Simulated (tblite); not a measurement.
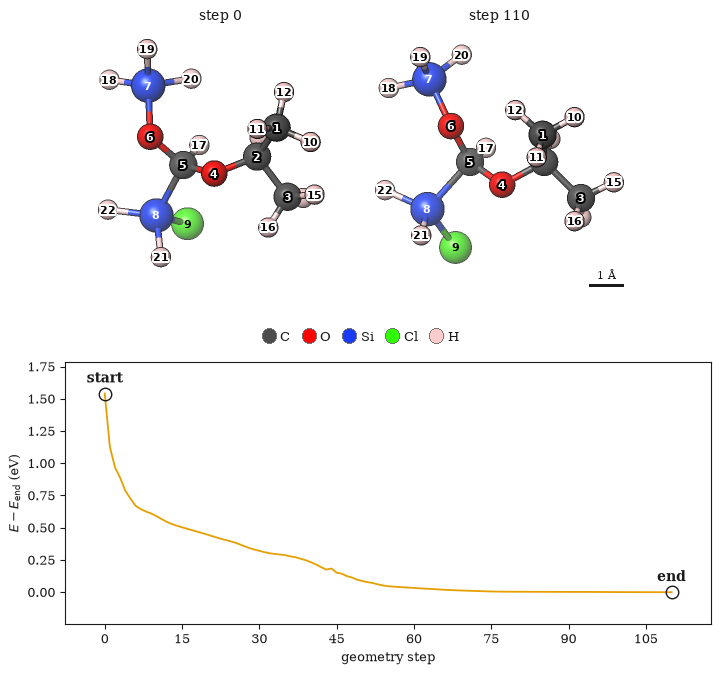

First and last geometry of a relaxation of C₄H₁₃ClO₂Si₂, with the history of the run. The picture is a ball-and-stick view, seen at a tilt.

Method: GFN2-xTB geometry optimisation, gas phase in tblite 0.8.0. 

Read the history and describe the run.

Answer. It converged. An H atom moves most after the best rigid fit: 1.54 Å. By element the largest moves are H 1.54 Å, Cl 0.91 Å, O 0.74 Å, C 0.46 Å, Si 0.30 Å. Near-neighbour distances that change, for instance: Cl–Si 2.123 → 2.002 Å, O–Si 1.711 → 1.615 Å, C–Si 1.853 → 1.916 Å, C–O 1.378 → 1.429 Å. Bond angles that change, for instance: C–O–Si 112.6° → 129.3°, O–C–Si 115.7° → 101.7°, O–Si–H 108.9° → 99.6°. Among other motions, groups turn about C–C by about 60°, C–C by about 50°, C–O by about 45°. After 110 geometry steps the energy has fallen by 1.541 eV.

| step | E − E(0), eV |
| --- | --- |
| 0 | 0.0000 |
| 1 | -0.4130 |
| 2 | -0.5733 |
| 3 | -0.6537 |
| 4 | -0.7536 |
| 5 | -0.8159 |
| 6 | -0.8707 |
| 7 | -0.8965 |
| 8 | -0.9152 |
| 9 | -0.9301 |
| 10 | -0.9498 |
| 15 | -1.0375 |
| 21 | -1.1078 |
| 26 | -1.1666 |
| 31 | -1.2301 |
| 36 | -1.2628 |
| 42 | -1.3464 |
| 47 | -1.4161 |
| 52 | -1.4697 |
| 57 | -1.5002 |
| 63 | -1.5151 |
| 68 | -1.5258 |
| 73 | -1.5327 |
| 78 | -1.5368 |
| 84 | -1.5377 |
| 89 | -1.5383 |
| 94 | -1.5387 |
| 99 | -1.5397 |
| 105 | -1.5405 |
| 110 | -1.5407 |

Cost: the GFN2-xTB geometry optimisation behind this (22 atoms in its input) needed 2.5 s (wall time) on one thread of Intel Xeon at 2.7 GHz, with a peak memory of 0.18 GiB. The host was shared with other jobs, which can slow a run.
